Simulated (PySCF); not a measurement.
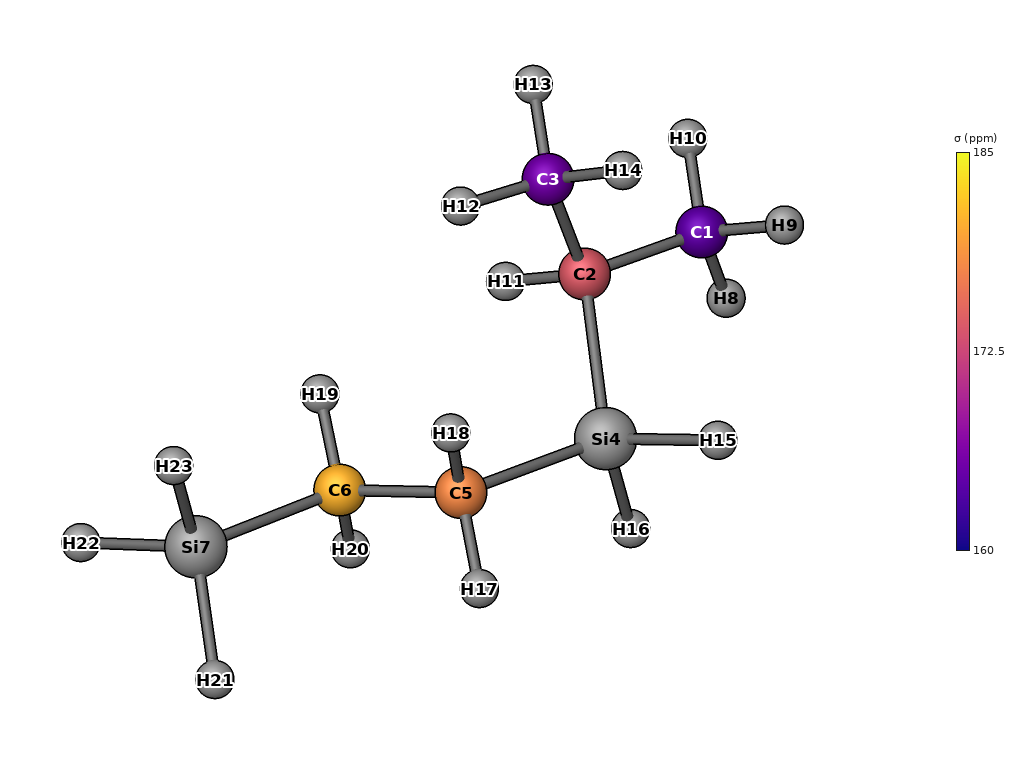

Atoms are coloured by their isotropic NMR shieldings (C only, the others grey). The computed structure is the end point of a PBE0-D3(BJ)/def2-SVP optimisation. No frequency run is at hand to confirm it as a minimum. Level of theory: GIAO PBE0/pcSseg-1 NMR shielding, non-relativistic, gas phase (PySCF 2.14.0).

List the isotropic NMR shieldings of the C atoms.

| atom | σ (ppm) |
| --- | --- |
| C1 | 164.3 |
| C2 | 174.3 |
| C3 | 165.5 |
| C5 | 177.9 |
| C6 | 180.9 |

Time and hardware: the PBE0/pcSseg-1 NMR shielding run behind this (23 atoms in its input) took 66 s on one thread of Intel Xeon at 2.7 GHz, with a peak memory of 1 GiB. The host was shared with other jobs, which can slow a run.
